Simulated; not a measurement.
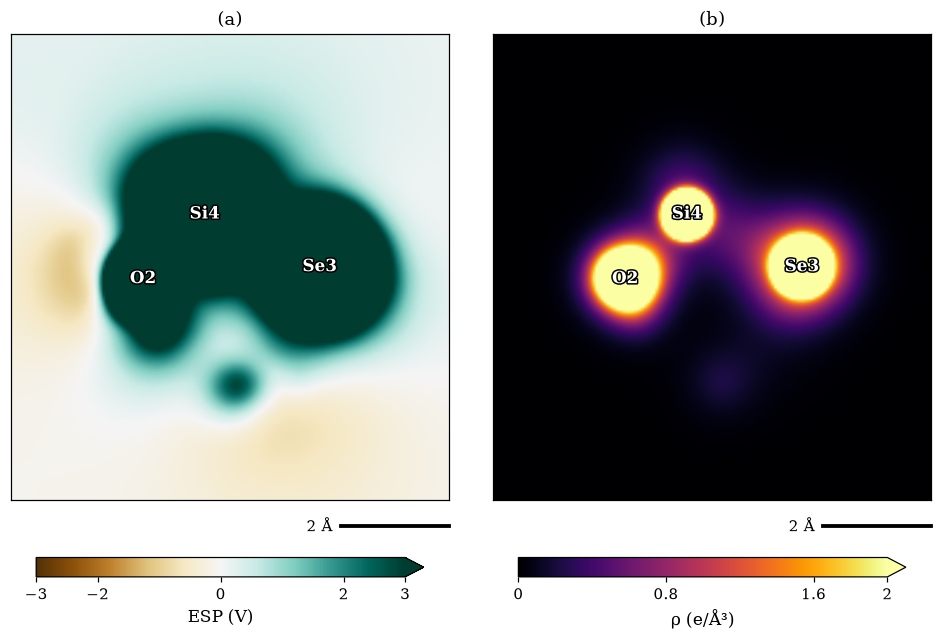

The picture shows: BH7OSeSi. (a) molecular electrostatic potential; (b) total electron density on the plane of atoms O2, Si4 and Se3.

Geometry: r2SCAN-D4/def2-SVP.

Theory: isolated molecule in a Gaussian basis; Kohn-Sham density functional theory, functional PBE0.

```xyz
11

B     0.2571    0.8129   -0.9357
O     2.6730   -0.8332    0.3067
Se   -0.1931    0.4879    1.1690
Si    2.0595   -0.0056    1.5894
H     1.1372    1.6524   -0.8294
H     0.6159   -0.2786   -1.3441
H    -0.7901    1.2180   -1.3912
H    -0.6238   -0.9233    1.1532
H     2.1649   -0.8616    2.7953
H     2.6175    1.3555    1.8077
H     2.3528   -0.5153   -0.5568
```

**What does the map show?**

The plane passes through O, Se and Si nuclei. Si–O (1.65 Å): the density is about 1.2 e/Å³ at the midpoint. Si–Se (2.34 Å): ρ at the midpoint is about 0.67 e/Å³, with its minimum of 0.56 e/Å³ about 0.8 Å from Si. Outside the dense part of the molecule the potential is most negative (−1.1 V) near O2.

The run behind this (11 atoms in its input) took 11 s (wall time) on 2 threads of Arm Neoverse V1. The command was `dft run input.yaml --threads 2 --pin off --max-ram 4350MiB --events-out events.jsonl --progress --plain --runs-dir runs`. The host was shared with other jobs. The program was a development build.
